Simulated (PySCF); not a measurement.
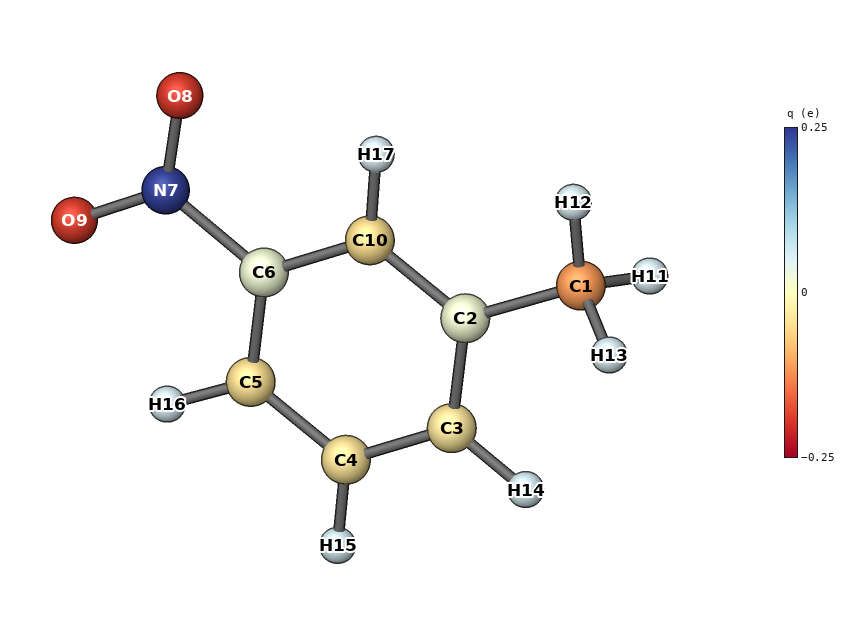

Atoms are coloured by their Hirshfeld charges. Computed geometry: GFN2-xTB optimisation. No frequency run is at hand to confirm it as a minimum. Properties computed with PBE0/pcSseg-1, gas phase (PySCF 2.14.0).

List the Hirshfeld charges.

| atom | value (e) |
| --- | --- |
| C1 | −0.11 |
| C2 | 0.02 |
| C3 | −0.03 |
| C4 | −0.04 |
| C5 | −0.04 |
| C6 | 0.02 |
| N7 | 0.24 |
| O8 | −0.19 |
| O9 | −0.19 |
| C10 | −0.05 |
| H11 | 0.05 |
| H12 | 0.05 |
| H13 | 0.05 |
| H14 | 0.06 |
| H15 | 0.06 |
| H16 | 0.05 |
| H17 | 0.05 |

Run time: the PBE0/pcSseg-1 NMR shielding run behind this (17 atoms in its input) needed 40 s on one thread (processor not recorded).
